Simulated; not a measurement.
System: GdIBr (slab), 3 atoms in the cell, 1T type.

```cif
data_structure
_symmetry_space_group_name_H-M 'P 1'
_symmetry_Int_Tables_number 1
_cell_length_a 3.9601
_cell_length_b 3.9601
_cell_length_c 32.0000
_cell_angle_alpha 90.000
_cell_angle_beta 90.000
_cell_angle_gamma 120.000
_cell_volume 434.59
loop_
_atom_site_label
_atom_site_type_symbol
_atom_site_fract_x
_atom_site_fract_y
_atom_site_fract_z
_atom_site_occupancy
Gd1 Gd 0.00000 0.00000 0.50263 1
Br1 Br 0.33333 0.66667 0.56039 1
I1 I 0.66667 0.33333 0.43699 1
```

Level of theory: DFT r2SCAN, scalar-relativistic, plane waves, PAW, spin-polarised, 12×12×1 k mesh, 500 eV cutoff.

What does the potential across the slab give for the work function?

The work function is 3.72 eV at the right face and 3.54 eV at the left. The vacuum levels differ by 0.18 eV, so the slab carries a dipole along its normal. The outermost atoms are 3.9 Å apart, which leaves 28.1 Å of vacuum in a cell 32.0 Å high.

The run may have settled in a state above the lowest, so this need not be the ground state. Spin-orbit coupling is left out, which matters for Gd.

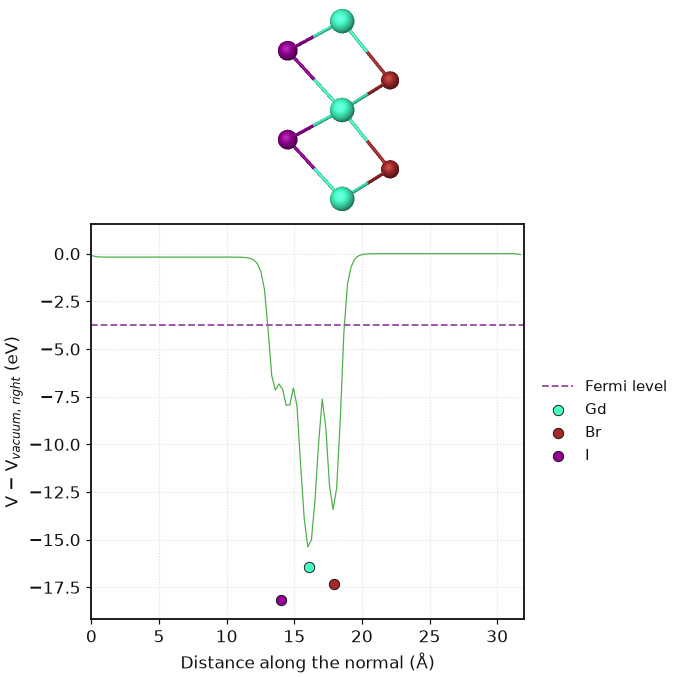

Plane-averaged electrostatic potential energy of an electron across the slab; circles at the bottom mark the heights of the atoms. The structure is drawn too.

The r2SCAN single point behind this (3 atoms in its input) took 70 s on 4 threads of Intel Xeon Platinum 8488C (Sapphire Rapids), with a peak memory of 1.9 GiB. The command was `dft run input.yaml --threads 4 --pin off --max-ram 10240MiB --backend cpu --events-out ev --progress --plain --runs-dir out`. The host was shared, so the time is rough. The program was a development build.
